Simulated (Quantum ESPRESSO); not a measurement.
# Band gap under strain: antimonene monolayer

Runs of antimonene monolayer, by PBE in Quantum ESPRESSO; each point is a run of its own. Spin–orbit coupling is left out.

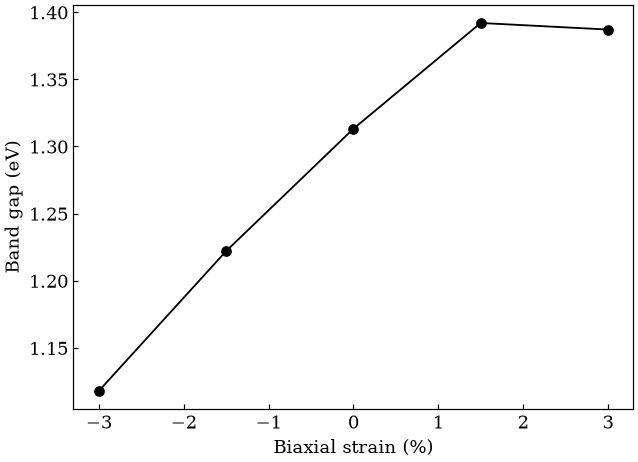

The gap is 1.31 eV in the starting cell, from which the strain counts, 1.12 eV at −3 % and 1.39 eV at +3 %. It is widest at 1.5 %. The gaps are taken between the mesh's k-points, so a finer mesh can make them a little smaller.

| Biaxial strain (%) | Band gap (eV) |
| --- | --- |
| −3 | 1.12 |
| −1.5 | 1.22 |
| 0 | 1.31 |
| 1.5 | 1.39 |
| 3 | 1.39 |

Unless a measurement is named, the values are calculated.

The run (Quantum ESPRESSO, whole script of 5 runs, PBE, Sb, k-mesh 12×12×1, cutoff 40 Ry) took 5 min on 2 MPI ranks of Arm Neoverse V1, shared host.

[This study's Quantum ESPRESSO runs used version 7.5.]
